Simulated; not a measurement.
Single-point calculation, with input and output: GeSi

- system: GeSi (P6₃/mmc, 4 atoms in the cell)
- method: DFT, PBE, plane waves, PAW

The structure was built on a prototype by a generator. The geometry comes from this level: r2SCAN. It belongs to a series of runs on one base structure; here: scf.n_extra_bands = 0.

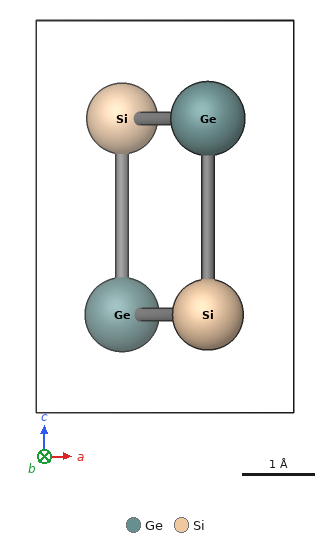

*The structure (ball-and-stick view of the cell of the calculation, along the b axis).*

Near neighbours in the crystal (not all of them lie inside the picture): Ge has 5 Si at 2.41 to 2.76 Å; Si has 5 Ge at 2.41 to 2.76 Å.

## The input
```yaml
crystal:
  lattice:
    - [4.1812584869, 0.0, 0.0]
    - [-2.0906292435, 3.6210760695, 0.0]
    - [0.0, 0.0, 5.5207042643]
  atoms:
    - { symbol: Ge, position: [0.3333333333, 0.6666666667, 0.25] }
    - { symbol: Ge, position: [0.6666666667, 0.3333333333, 0.75] }
    - { symbol: Si, position: [0.6666666667, 0.3333333333, 0.25] }
    - { symbol: Si, position: [0.3333333333, 0.6666666667, 0.75] }
kpoints:
  mp_grid: { grid: [6, 6, 4] }
hamiltonian:
  xc: pbe
scf:
  occupations: { method: fermi_dirac, width: 0.02 }
  n_extra_bands: 0
output:
  forces: true
  stress: true
  eigenvalues: true
```

Machine: 4 threads of Arm Neoverse N1, 98 GiB of memory available, shared host.

Command:
```bash
dft run input.yaml --threads 4 --pin off --max-ram 3686MiB --backend cpu --events-out ev --progress --plain --runs-dir out
```

## Log
```
Error: inconsistent input (scf.n_extra_bands, scf.occupations.method): n_bands = 18 leaves no empty band above the 18 bands per channel that the deck's 36 electrons occupy, and the occupations search for the Fermi level (a smearing at a finite width, or tetrahedra): a level found among occupied bands alone can fill a metal as an insulator; raise scf.n_extra_bands until at least 19 bands are solved (omitted, it auto-derives to 22) (see scf.n_extra_bands in the input reference)
```

## Outcome

- outcome: refused by the program
- space group (tolerance 0.01 Å): P6₃/mmc (194)

Settings chosen away from the usual ones: scf.n_extra_bands = 0. The program refused the input: “inconsistent input (scf.n_extra_bands, scf.occupations.method): n_bands = 18 leaves no empty band above the 18 bands per channel that the deck's 36 electrons occupy, and the occupations search for the Fermi level (a smearing at a finite width, or tetrahedra): a level found among occupied bands alone can fill a metal as an insulator …”

The run behind this (4 atoms in its input) lasted 0.08 s of wall time on 4 threads of Arm Neoverse N1. The machine was shared with other jobs. The program was a development build.
